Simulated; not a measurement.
# 1T-PtSSe 3 layers from above and from the side

1T-PtSSe 3 layers; a = 3.657 Å in the plane. This is the relaxed structure, by PBE with D3(BJ) dispersion.

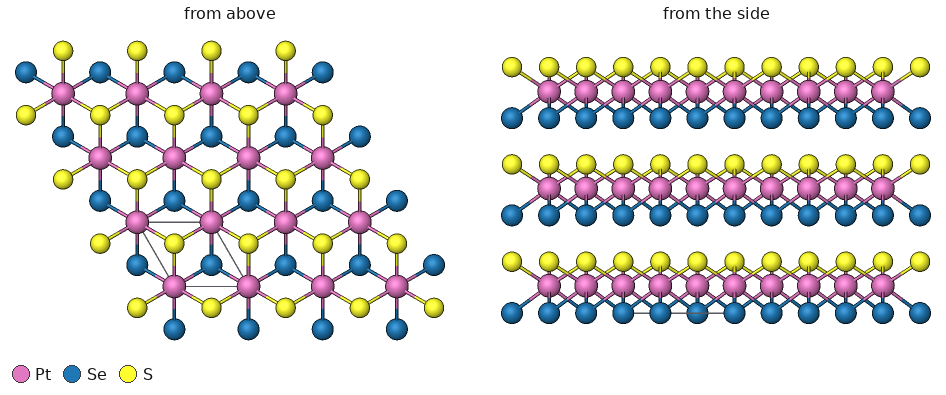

Three layers lie on one another. The gap between them, from the highest nuclei of one to the lowest of the next, measures 2.28 or 2.29 Å, and no bonds cross it. The closest atoms on its two sides are 3.11 Å apart. Each Pt has three Se and three S neighbours, 2.42–2.51 Å away, at the corners of a distorted octahedron. Seen from above, the upper and lower neighbours of Pt show at different places, turned by about 60°, which tells the octahedron from a prism.

Measured cost: 5.1 min on 4 threads of Arm Neoverse V1, shared host (cell relaxation, PBE-D3(BJ), PtSeS, 9 atoms, k-mesh 12×12×1, cutoff 420 eV).
